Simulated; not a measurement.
# NaCl (001) on SrVO3(001): work function and capacitance, part 2 of 7

Aim: how a film of NaCl (001) changes the work function of SrVO3(001), and how thick it looks to a field.

Plane-wave DFT, PBEsol-D3(BJ), built-in PAW.

So far, work function, upper face (eV): step 2 (the bare metal) 4.38.

## (3) Film on the metal, relaxed, 17 atoms, units 1

System of this step: 1 unit of NaCl (001) on SrVO3(001). The cell holds 17 atoms: 3 Sr, 9 O, 3 V, 1 Na and 1 Cl. Cell: a = 3.988 Å, b = 3.988 Å, c = 29.991 Å, α = 90.0°, β = 90.0°, γ = 90.0°. Regions: metal, 15 atoms (3 Sr, 9 O and 3 V); film, 2 atoms (1 Na and 1 Cl). Vacuum lies along c.

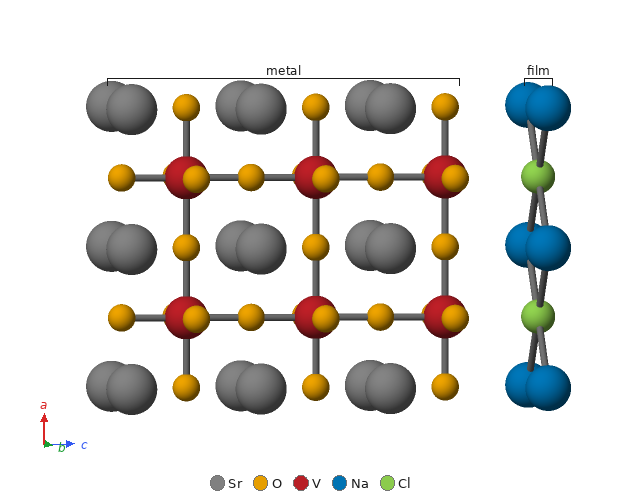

The cell of this step (strontium grey, oxygen orange, vanadium red, sodium blue, chlorine green). 2×1×1 cells are drawn. Some periodic images of atoms are drawn too.

The structure is relaxed first, because levels and dipoles at a surface follow the positions of the outer atoms.

Input file input.yaml:

```yaml
crystal:
  lattice:
    - [3.98808225, 0.0, 0.0]
    - [0.0, 3.98808225, 0.0]
    - [0.0, 0.0, 29.9912575242]
  atoms:
    - { symbol: Sr, position: [0.0, 0.0, 0.3000874502] }
    - { symbol: O, position: [0.5, 0.5, 0.3000874502] }
    - { symbol: V, position: [0.5, 0.5, 0.3621972669] }
    - { symbol: O, position: [0.0, 0.5, 0.3621972669] }
    - { symbol: O, position: [0.5, 0.0, 0.3621972669] }
    - { symbol: Sr, position: [0.0, 0.0, 0.4243070835] }
    - { symbol: O, position: [0.5, 0.5, 0.4243070835] }
    - { symbol: V, position: [0.5, 0.5, 0.4864169001] }
    - { symbol: O, position: [0.0, 0.5, 0.4864169001] }
    - { symbol: O, position: [0.5, 0.0, 0.4864169001] }
    - { symbol: Sr, position: [0.0, 0.0, 0.5485267167] }
    - { symbol: O, position: [0.5, 0.5, 0.5485267167] }
    - { symbol: V, position: [0.5, 0.5, 0.6106365333] }
    - { symbol: O, position: [0.0, 0.5, 0.6106365333] }
    - { symbol: O, position: [0.5, 0.0, 0.6106365333] }
    - { symbol: Na, position: [0.0, 0.0, 0.6999125498] }
    - { symbol: Cl, position: [0.5, 0.5, 0.6999125498] }
kpoints:
  mp_grid: { grid: [8, 8, 1] }
hamiltonian:
  xc: pbesol
  dispersion: d3bj
scf:
  occupations: { method: fermi_dirac, width: 0.1 }
  convergence: { dr2_threshold: 1.0e-09 }
efield:
  axis: 3
  dipole_correction: true
  ramp_position: 0.97
  ramp_width: 0.06
relax:
  f_tol: 0.005
  max_steps: 90
  constraints: [{ sites: [0, 1, 2, 3, 4] }]
output:
  write_potential: true
  write_density: true
  volumetric_format: npy
```

The run is started by

```sh
$ dft run input.yaml --threads 4 --pin off --max-ram 12288MiB --backend cpu --events-out ev --progress --plain --runs-dir out
```

Numbers of over 12 decimals in the logs are rounded to 6 here.

What it wrote:

```text
[...]
Crystal: 17 atoms, lattice volume = 477.005 Å³
Basis set: ecut = 420 eV, 9365 PW (Γ), exchange–correlation on 54×54×432 points (8 copies of the dense FFT grid, shifted against one another)
Bands: 87, of which v1, the nominal top of the filled ones, is band 70 counted from 1 (69 counted from 0)
Symmetry: 8 space group operations
[...]
k-points: 15 of 64
[...]
SCF iter   1: F=—  HF=-26740.457165 eV  |F-HF|=—  |Δ(HF+E_count)|=         —  Δρ=1.64e-2  dr2=4.37e0  ethr=1.77e-3  p=-0.091 e·Å  D=-3.44e-2 V/Å  ΔV_dip=1.03 eV  dr2_dipole=9.79e-1  V_vac-E_F(+/−)=2.82/1.79 eV  ⟨swp⟩=10.4  Hψ=6898  notcnv=0  defer=1
[...]
SCF iter  15: F=-26740.276441 eV  HF=-26740.276441 eV  |F-HF|=2.91e-11  |Δ(HF+E_count)|=   1.24e-9  Δρ=2.16e-7  dr2=5.01e-10  ethr=1.00e-12  p=-0.089 e·Å  D=-3.39e-2 V/Å  ΔV_dip=1.02 eV  dr2_dipole=7.83e-11  V_vac-E_F(+/−)=2.56/1.55 eV  ⟨swp⟩=8.3  Hψ=7542  notcnv=0
[...]
SCF 1 converged in 15 iterations: F = -26740.276441 eV  dr2 = 5.01e-10
[...]
relax step   1: F+E_penalty+E_count = -26740.27644147 eV  Δ(F+E_penalty+E_count) = +0.000e0 eV  max|allowed force component| = 1.691e0 eV/Å  Δτ_max = 0.0000 Å  (15 SCF iters, accepted)
[...]
SCF iter  12: F=-26740.490498 eV  HF=-26740.490498 eV  |F-HF|=3.02e-10  |Δ(HF+E_count)|=   2.62e-9  Δρ=3.28e-7  dr2=8.97e-10  ethr=1.00e-12  p=-0.161 e·Å  D=-6.10e-2 V/Å  ΔV_dip=1.83 eV  dr2_dipole=4.34e-11  V_vac-E_F(+/−)=3.36/1.53 eV  ⟨swp⟩=9.0  Hψ=8210  notcnv=0
[...]
SCF 2 converged in 12 iterations: F = -26740.490498 eV  dr2 = 8.97e-10
relax step   2: F+E_penalty+E_count = -26740.49049754 eV  Δ(F+E_penalty+E_count) = -2.141e-1 eV  max|allowed force component| = 8.355e-1 eV/Å  Δτ_max = 0.1988 Å  (12 SCF iters, accepted)
[...]
SCF iter  12: F=-26740.630644 eV  HF=-26740.630644 eV  |F-HF|=3.93e-10  |Δ(HF+E_count)|=   2.22e-9  Δρ=3.18e-7  dr2=6.75e-10  ethr=1.00e-12  p=-0.208 e·Å  D=-7.88e-2 V/Å  ΔV_dip=2.36 eV  dr2_dipole=5.50e-12  V_vac-E_F(+/−)=3.87/1.51 eV  ⟨swp⟩=9.0  Hψ=8011  notcnv=0
[...]
SCF 3 converged in 12 iterations: F = -26740.630644 eV  dr2 = 6.75e-10
relax step   3: F+E_penalty+E_count = -26740.63064392 eV  Δ(F+E_penalty+E_count) = -1.401e-1 eV  max|allowed force component| = 5.017e-1 eV/Å  Δτ_max = 0.1971 Å  (12 SCF iters, accepted)
[...]
relax step   4: F+E_penalty+E_count = -26740.73638727 eV  Δ(F+E_penalty+E_count) = -1.057e-1 eV  max|allowed force component| = 4.190e-1 eV/Å  Δτ_max = 0.1942 Å  (11 SCF iters, accepted)
[...]
relax step   5: F+E_penalty+E_count = -26740.81495075 eV  Δ(F+E_penalty+E_count) = -7.856e-2 eV  max|allowed force component| = 2.556e-1 eV/Å  Δτ_max = 0.1962 Å  (12 SCF iters, accepted)
[...]
relax step   6: F+E_penalty+E_count = -26740.86303925 eV  Δ(F+E_penalty+E_count) = -4.809e-2 eV  max|allowed force component| = 1.130e-1 eV/Å  Δτ_max = 0.1949 Å  (11 SCF iters, accepted)
[...]
relax step   7: F+E_penalty+E_count = -26740.87517581 eV  Δ(F+E_penalty+E_count) = -1.214e-2 eV  max|allowed force component| = 6.724e-2 eV/Å  Δτ_max = 0.1101 Å  (12 SCF iters, accepted)
[...]
relax step   8: F+E_penalty+E_count = -26740.87566842 eV  Δ(F+E_penalty+E_count) = -4.926e-4 eV  max|allowed force component| = 3.689e-2 eV/Å  Δτ_max = 0.0137 Å  (10 SCF iters, accepted)
[...]
relax step   9: F+E_penalty+E_count = -26740.87568679 eV  Δ(F+E_penalty+E_count) = -1.837e-5 eV  max|allowed force component| = 2.712e-2 eV/Å  Δτ_max = 0.0019 Å  (9 SCF iters, accepted)
SCF iter   1: F=—  HF=-26740.875771 eV  |F-HF|=—  |Δ(HF+E_count)|=         —  Δρ=6.06e-5  dr2=2.35e-5  ethr=1.50e-7  p=-0.296 e·Å  D=-1.12e-1 V/Å  ΔV_dip=3.36 eV  dr2_dipole=4.02e-7  V_vac-E_F(+/−)=4.84/1.48 eV  ⟨swp⟩=2.3  Hψ=2396  notcnv=0  defer=14
[...]
SCF iter   7: F=-26740.875704 eV  HF=-26740.875704 eV  |F-HF|=3.49e-10  |Δ(HF+E_count)|=   5.49e-9  Δρ=1.59e-7  dr2=1.63e-10  ethr=1.00e-12  p=-0.296 e·Å  D=-1.12e-1 V/Å  ΔV_dip=3.36 eV  dr2_dipole=7.25e-12  V_vac-E_F(+/−)=4.84/1.48 eV  ⟨swp⟩=8.5  Hψ=7879  notcnv=0
[...]
SCF 10 converged in 7 iterations: F = -26740.875704 eV  dr2 = 1.63e-10
relax step  10: F+E_penalty+E_count = -26740.87570370 eV  Δ(F+E_penalty+E_count) = -1.691e-5 eV  max|allowed force component| = 1.346e-3 eV/Å  Δτ_max = 0.0011 Å  (7 SCF iters, accepted)
NSCF: frozen V_eff on 15 k-points
[...]
SCF converged after 7 iterations
Free energy (F): -26740.875704 eV
[...]
Internal energy: -26740.687956 eV  (E = F + TS)
E sigma→0 (E₀):  -26740.781830 eV
Entropy (-TS):   -0.187748 eV (-11.044 meV/atom)
Fermi energy:    3.051284 eV
Dipole field:    D = -0.112118 V/Å  (p = -0.295553 e·Å, saw-weighted, corrected)
Work function:   Φ+ = 4.8384 eV   Φ− = 1.4756 eV
[...]
--- Forces (eV/Å), atoms counted from 1 ---
  atom   1  Sr     0.00000000     0.00000000     1.77258762
  atom   2  O      0.00000000     0.00000000    -0.77497747
  atom   3  V      0.00000000     0.00000000    -0.51290118
  atom   4  O      0.00000000     0.00000000    -0.24282712
  atom   5  O     -0.00000000     0.00000000    -0.24282712
  atom   6  Sr     0.00000000     0.00000000     0.00036082
  atom   7  O      0.00000000     0.00000000     0.00134631
  atom   8  V     -0.00000000     0.00000000     0.00020763
  atom   9  O      0.00000000     0.00000000    -0.00046979
  atom  10  O      0.00000000     0.00000000    -0.00046979
  atom  11  Sr     0.00000000     0.00000000    -0.00058121
  atom  12  O      0.00000000     0.00000000     0.00101194
  atom  13  V     -0.00000000     0.00000000    -0.00062614
  atom  14  O      0.00000000     0.00000000    -0.00001200
  atom  15  O      0.00000000     0.00000000    -0.00001200
  atom  16  Na     0.00000000     0.00000000    -0.00004745
  atom  17  Cl    -0.00000000     0.00000000     0.00028399
  max |Σ_I F_I| component: 4.70e-5 eV/Å
--- Band table (eV; the first three rows and the last of 15) ---
  k-point 0: bands = [... 66 lower, 0.7005, 0.7005, 2.0707, 2.2107, 2.3145, 2.4687, 2.4687, 3.1293, ... 13 higher]
  k-point 1: bands = [... 66 lower, 0.5433, 0.5913, 2.3878, 2.4753, 2.5324, 2.6247, 2.6552, 3.2209, ... 13 higher]
  k-point 2: bands = [... 66 lower, 0.5288, 0.5585, 2.4916, 2.9945, 3.1199, 3.1225, 3.2072, 3.3527, ... 13 higher]
  k-point 14: bands = [... 66 lower, 0.9280, 1.2508, 3.8139, 3.8139, 4.0484, 4.0484, 4.0593, 4.2331, ... 13 higher]
--- Relaxed structure (10 steps of the walk, 10 accepted, 0 SCFs on fresh bases) ---
  F+E_penalty+E_count = -26740.87570370 eV   max|allowed force component| = 1.346e-3 eV/Å
  atoms:
    - { symbol: Sr, position: [0.0, 0.0, 0.3000874502] }
    - { symbol: O, position: [0.5, 0.5, 0.3000874502] }
    - { symbol: V, position: [0.5, 0.5, 0.3621972669] }
    - { symbol: O, position: [0.0, 0.5, 0.3621972669] }
    - { symbol: O, position: [0.5, 0.0, 0.3621972669] }
    - { symbol: Sr, position: [0, 0.0, 0.424489] }
    - { symbol: O, position: [0.5, 0.5, 0.422941] }
    - { symbol: V, position: [0.5, 0.5, 0.485055] }
    - { symbol: O, position: [0, 0.5, 0.484689] }
    - { symbol: O, position: [0.5, 0.0, 0.484689] }
    - { symbol: Sr, position: [0, 0.0, 0.547809] }
    - { symbol: O, position: [0.5, 0.5, 0.546227] }
    - { symbol: V, position: [0.5, 0.5, 0.605913] }
    - { symbol: O, position: [0, 0.5, 0.606519] }
    - { symbol: O, position: [0.5, 0.0, 0.606519] }
    - { symbol: Na, position: [0, 0.0, 0.663498] }
    - { symbol: Cl, position: [0.5, 0.5, 0.686963] }
```

It took 3.5 min on 4 threads of Arm Neoverse V1, shared host; peak memory 1.3 GiB.

Relaxation path:

| step | energy less that of the first step (eV) | largest force component (eV/Å) |
| --- | --- | --- |
| 1 | 0.0000 | 1.6905 |
| 2 | -0.2141 | 0.8355 |
| 3 | -0.3542 | 0.5017 |
| 4 | -0.4599 | 0.4190 |
| 5 | -0.5385 | 0.2556 |
| 6 | -0.5866 | 0.1130 |
| 7 | -0.5987 | 0.0672 |
| 8 | -0.5992 | 0.0369 |
| 9 | -0.5992 | 0.0271 |
| 10 | -0.5993 | 0.0013 |

Forces are held to the 8 operations that the run works with; a distortion that breaks them can't arise in this run.

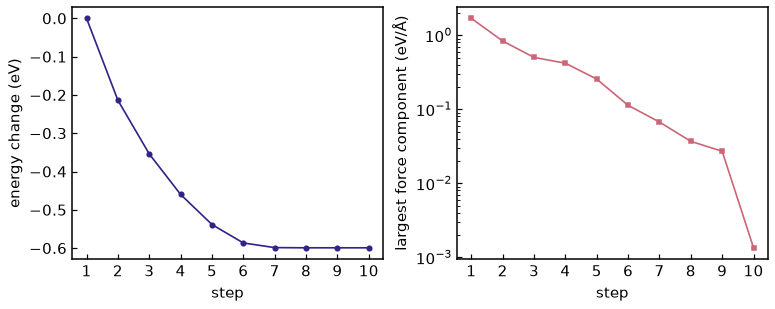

Energy and largest force along the relaxation.

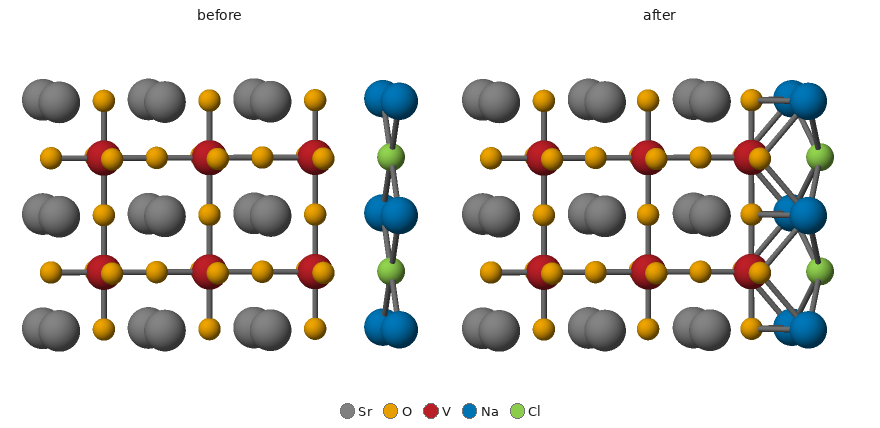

The structure before and after the relaxation, drawn at the same scale.

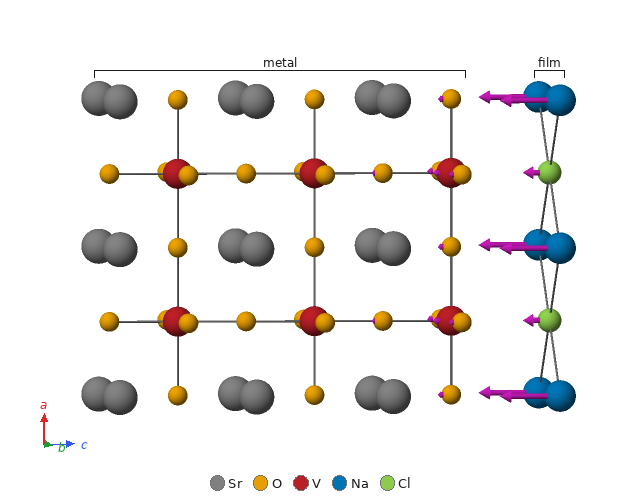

Displacements in the relaxation, exaggerated; the longest in the cell stands for 1.09 Å. 2×1×1 cells are drawn. Some periodic images of atoms are drawn too.

The atoms that moved most (Å):

| atom | dx | dy | dz | length |
| --- | --- | --- | --- | --- |
| Na16 | 0.000 | 0.000 | -1.092 | 1.092 |
| Cl17 | 0.000 | 0.000 | -0.388 | 0.388 |
| V13 | 0.000 | 0.000 | -0.142 | 0.142 |
| O14 | 0.000 | 0.000 | -0.123 | 0.123 |
| O15 | 0.000 | 0.000 | -0.123 | 0.123 |
| O12 | 0.000 | 0.000 | -0.069 | 0.069 |
| O10 | 0.000 | 0.000 | -0.052 | 0.052 |
| O9 | 0.000 | 0.000 | -0.052 | 0.052 |

Numbers from this step:

| Item | Value |
| --- | --- |
| energy at zero smearing | -26740.7818 eV |
| work function, upper face | 4.838 eV |
| work function, lower face | 1.476 eV |
| dipole along the normal | -0.2956 e·Å |
| step between the vacuum levels | 3.363 eV |

Running mean over 3.726 and then 2.82 Å of the planar mean; the ramp of the sawtooth is left out. Table of electron's electrostatic potential energy less the Fermi level by z:

| z (Å) | electron's electrostatic potential energy less the Fermi level (eV) |
| --- | --- |
| 5.0 | 1.32 |
| 7.5 | -2.45 |
| 10.0 | -7.42 |
| 12.5 | -7.87 |
| 15.0 | -7.88 |
| 17.5 | -7.03 |
| 20.0 | -2.56 |
| 22.5 | 3.01 |
| 25.0 | 4.83 |

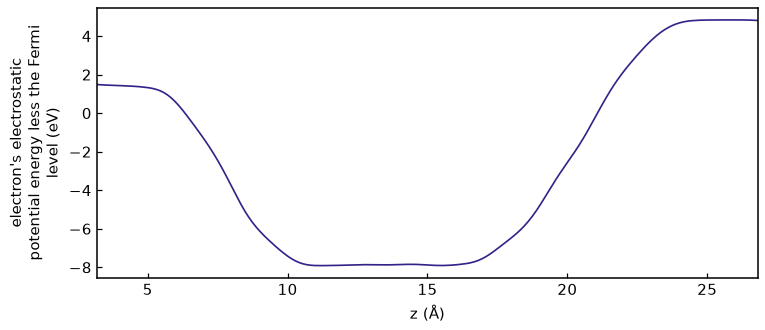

Electron's electrostatic potential energy less the Fermi level against z.

The relaxation took 10 steps and lowered the energy by 0.60 eV; the largest force on the free atoms ends at 0.0013 eV/Å.

The work function is now 4.84 eV, +0.45 eV from the bare metal.

## (4) Atoms held, 17 atoms, units 1, field 0.1 V/Å

A sawtooth potential applies the field, turning back in the middle of the vacuum. With the dipole correction the typed value is the field outside the slab. The induced dipole is small, so the SCF threshold is tight.

Input file input.yaml:

```yaml
crystal:
  lattice:
    - [3.98808225, 0.0, 0.0]
    - [0.0, 3.98808225, 0.0]
    - [0.0, 0.0, 29.9912575242]
  atoms:
    - { symbol: Sr, position: [0.0, 0.0, 0.3000874502] }
    - { symbol: O, position: [0.5, 0.5, 0.3000874502] }
    - { symbol: V, position: [0.5, 0.5, 0.3621972669] }
    - { symbol: O, position: [0.0, 0.5, 0.3621972669] }
    - { symbol: O, position: [0.5, 0.0, 0.3621972669] }
    - { symbol: Sr, position: [0.0, 0.0, 0.4244892629] }
    - { symbol: O, position: [0.5, 0.5, 0.4229412911] }
    - { symbol: V, position: [0.5, 0.5, 0.4850552415] }
    - { symbol: O, position: [0.0, 0.5, 0.4846894259] }
    - { symbol: O, position: [0.5, 0.0, 0.4846894259] }
    - { symbol: Sr, position: [0.0, 0.0, 0.5478094732] }
    - { symbol: O, position: [0.5, 0.5, 0.5462269774] }
    - { symbol: V, position: [0.5, 0.5, 0.6059129295] }
    - { symbol: O, position: [0.0, 0.5, 0.6065190996] }
    - { symbol: O, position: [0.5, 0.0, 0.6065190996] }
    - { symbol: Na, position: [0.0, 0.0, 0.6634979642] }
    - { symbol: Cl, position: [0.5, 0.5, 0.6869625215] }
kpoints:
  mp_grid: { grid: [8, 8, 1] }
hamiltonian:
  xc: pbesol
  dispersion: d3bj
scf:
  occupations: { method: fermi_dirac, width: 0.1 }
  convergence: { dr2_threshold: 1.0e-10 }
efield:
  axis: 3
  dipole_correction: true
  ramp_position: 0.9444
  ramp_width: 0.0673
  amplitude: 0.1
output:
  write_potential: true
  write_density: true
  volumetric_format: npy
```

What it wrote:

```text
[...]
Crystal: 17 atoms, lattice volume = 477.005 Å³
Basis set: ecut = 420 eV, 9365 PW (Γ)
Bands: 87, of which v1, the nominal top of the filled ones, is band 70 counted from 1 (69 counted from 0)
Symmetry: 8 space group operations
[...]
k-points: 15 of 64
[...]
SCF iter   1: F=—  HF=-26758.331578 eV  |F-HF|=—  |Δ(HF+E_count)|=         —  Δρ=1.15e-1  dr2=7.54e1  ethr=3.10e-3  p=0.127 e·Å  D=4.80e-2 V/Å  ΔV_dip=-1.44 eV  dr2_dipole=5.23e-2  V_vac-E_F(+/−)=7.82/6.54 eV  ⟨swp⟩=10.0  Hψ=6732  notcnv=0  defer=5
[...]
SCF iter  29: F=-26740.855040 eV  HF=-26740.855040 eV  |F-HF|=1.82e-10  |Δ(HF+E_count)|=  1.31e-10  Δρ=1.99e-8  dr2=3.01e-12  ethr=1.00e-12  p=-0.140 e·Å  D=-5.32e-2 V/Å  ΔV_dip=1.60 eV  dr2_dipole=1.05e-15  V_vac-E_F(+/−)=5.51/1.19 eV  ⟨swp⟩=16.1  Hψ=4984  notcnv=0
[...]
SCF 1 converged in 29 iterations: F = -26740.855040 eV  dr2 = 3.01e-12
[...]
SCF converged after 29 iterations
Free energy (F): -26740.855040 eV
[...]
Internal energy: -26740.666469 eV  (E = F + TS)
E sigma→0 (E₀):  -26740.760754 eV
Entropy (-TS):   -0.188572 eV (-11.092 meV/atom)
Fermi energy:    3.008659 eV
Dipole field:    D = -0.053232 V/Å  (p = -0.140324 e·Å, saw-weighted, corrected)
Work function:   not extracted (applied field tilts the vacuum); planar V_es + V_field profile in the machine report
[...]
--- Band table (eV; the first three rows and the last of 15) ---
  k-point 0: bands = [... 66 lower, 0.6694, 0.6694, 2.0296, 2.1693, 2.2736, 2.4316, 2.4316, 3.0271, ... 13 higher]
  k-point 1: bands = [... 66 lower, 0.5179, 0.5737, 2.3473, 2.4378, 2.4910, 2.5845, 2.6172, 3.1368, ... 13 higher]
  k-point 2: bands = [... 66 lower, 0.5008, 0.5432, 2.4542, 2.9541, 3.0809, 3.0809, 3.1674, 3.3154, ... 13 higher]
  k-point 14: bands = [... 66 lower, 0.8881, 1.2170, 3.7741, 3.7741, 4.0100, 4.0100, 4.0186, 4.1918, ... 13 higher]
```

The job ended after 69 s (4 threads; peak memory 1.5 GiB).

The column dr2 measures how far the density is from self-consistency, as an energy; F and HF (Harris–Foulkes) agree once it is small.

Numbers from this step:

```yaml
energy_at_zero_smearing: -26740.7608 eV
dipole_along_the_normal: -0.1403 e·Å
```

The dipole is -0.140 e·Å.

## (5) Atoms held, 17 atoms, units 1, field -0.1 V/Å

input.yaml: that of step 4 with these lines changed.

```diff
@@ -36,3 +36,3 @@
   ramp_width: 0.0673
-  amplitude: 0.1
+  amplitude: -0.1
 output:
```

What it wrote:

```text
[...]
Crystal: 17 atoms, lattice volume = 477.005 Å³
Basis set: ecut = 420 eV, 9365 PW (Γ)
Bands: 87, of which v1, the nominal top of the filled ones, is band 70 counted from 1 (69 counted from 0)
Symmetry: 8 space group operations
[...]
k-points: 15 of 64
[...]
SCF iter   1: F=—  HF=-26758.368782 eV  |F-HF|=—  |Δ(HF+E_count)|=         —  Δρ=1.15e-1  dr2=7.55e1  ethr=3.10e-3  p=-0.127 e·Å  D=-4.80e-2 V/Å  ΔV_dip=1.44 eV  dr2_dipole=1.04e-1  V_vac-E_F(+/−)=6.55/7.85 eV  ⟨swp⟩=10.3  Hψ=6882  notcnv=0  defer=4
[...]
SCF iter  24: F=-26740.913437 eV  HF=-26740.913437 eV  |F-HF|=5.82e-11  |Δ(HF+E_count)|=  1.64e-10  Δρ=5.95e-8  dr2=2.28e-11  ethr=1.00e-12  p=-0.438 e·Å  D=-1.66e-1 V/Å  ΔV_dip=4.98 eV  dr2_dipole=1.97e-12  V_vac-E_F(+/−)=4.09/1.85 eV  ⟨swp⟩=17.2  Hψ=5446  notcnv=0
SCF 1 converged in 24 iterations: F = -26740.913437 eV  dr2 = 2.28e-11
[...]
SCF converged after 24 iterations
Free energy (F): -26740.913437 eV
[...]
Internal energy: -26740.727105 eV  (E = F + TS)
E sigma→0 (E₀):  -26740.820271 eV
Entropy (-TS):   -0.186333 eV (-10.961 meV/atom)
Fermi energy:    3.209784 eV
Dipole field:    D = -0.166063 V/Å  (p = -0.437757 e·Å, saw-weighted, corrected)
Work function:   not extracted (applied field tilts the vacuum); planar V_es + V_field profile in the machine report
[...]
--- Band table (eV; the first three rows and the last of 15) ---
  k-point 0: bands = [... 66 lower, 0.8485, 0.8485, 2.2276, 2.3680, 2.4713, 2.6221, 2.6221, 3.3613, ... 13 higher]
  k-point 1: bands = [... 66 lower, 0.6868, 0.7271, 2.5444, 2.6292, 2.6898, 2.7808, 2.8098, 3.4192, ... 13 higher]
  k-point 2: bands = [... 66 lower, 0.6761, 0.6908, 2.6453, 3.1510, 3.2762, 3.2800, 3.3630, 3.5065, ... 13 higher]
  k-point 14: bands = [... 66 lower, 1.0845, 1.4010, 3.9698, 3.9698, 4.2033, 4.2033, 4.2160, 4.3903, ... 13 higher]
```

Elapsed: 63 s, on 4 threads; peak memory 1.5 GiB; 4.1 min of CPU time.

Numbers from this step:

```
energy at zero smearing : -26740.8203 eV
dipole along the normal : -0.4378 e·Å
```

The dipole is -0.438 e·Å.

(Continued in part 3 of 7.)

[Logs are printed without paths, hosts, clocks, repeated set-up lines and the standing remarks that a program may print on its own settings, such as how far it seeks lower states.]

[Hosts, paths, dates, database ids (printed as entryN), source tags and the programs' standing remarks are cut or masked in the printed files.]

[Maps of the electrostatic potential energy from the program leave out the sawtooth potential of an applied field or a dipole correction, so their vacuum need not be flat; planar profiles and work functions include it.]
